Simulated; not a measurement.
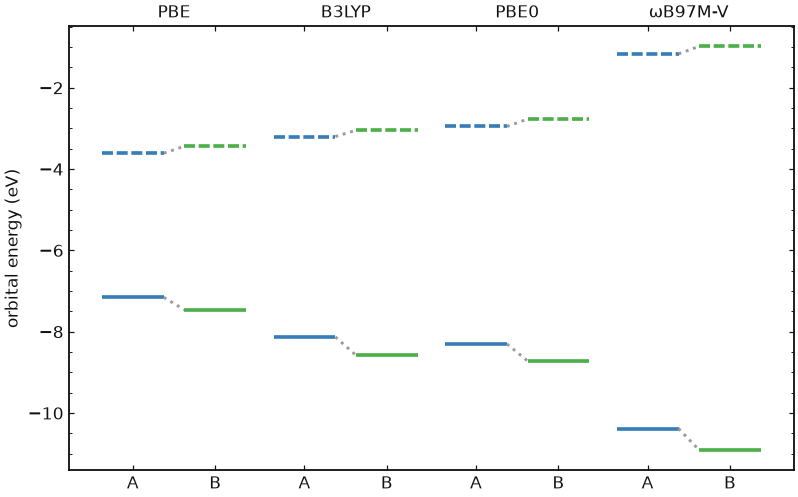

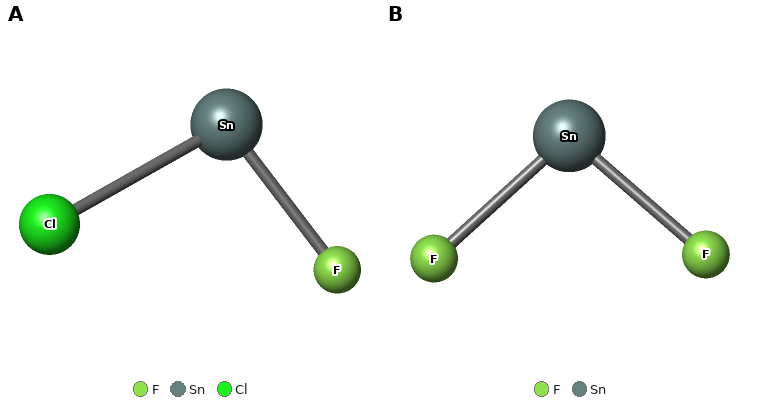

One change: A, SnClF (SMILES [F][Sn][Cl]), becomes B, SnF₂ (SMILES [F][Sn][F]). Cl on Sn is replaced by F. HOMO (solid) and LUMO (dashed) computed in def2-TZVPP at PBE0-D4/def2-TZVP geometries, both minima by their frequencies, gas phase.

> What does the change do to HOMO and LUMO?

PBE: the HOMO falls by 0.31 eV, the LUMO rises by 0.17 eV, and the separation goes from 3.54 to 4.02 eV. B3LYP: the HOMO falls by 0.45 eV, the LUMO rises by 0.15 eV, and the separation goes from 4.93 to 5.53 eV. PBE0: the HOMO falls by 0.42 eV, the LUMO rises by 0.18 eV, and the separation goes from 5.35 to 5.95 eV. ωB97M-V: the HOMO falls by 0.53 eV, the LUMO rises by 0.18 eV, and the separation goes from 9.22 to 9.93 eV.

> Do the functionals agree on the effect?

They agree on the direction for both levels; the HOMO shift lies between −0.53 and −0.31 eV and the LUMO shift between 0.15 and 0.18 eV, while the separations themselves differ by up to 5.9 eV between functionals.

Caveats: core potentials past krypton; spin-orbit coupling is left out, and with Sn it can shift these values.
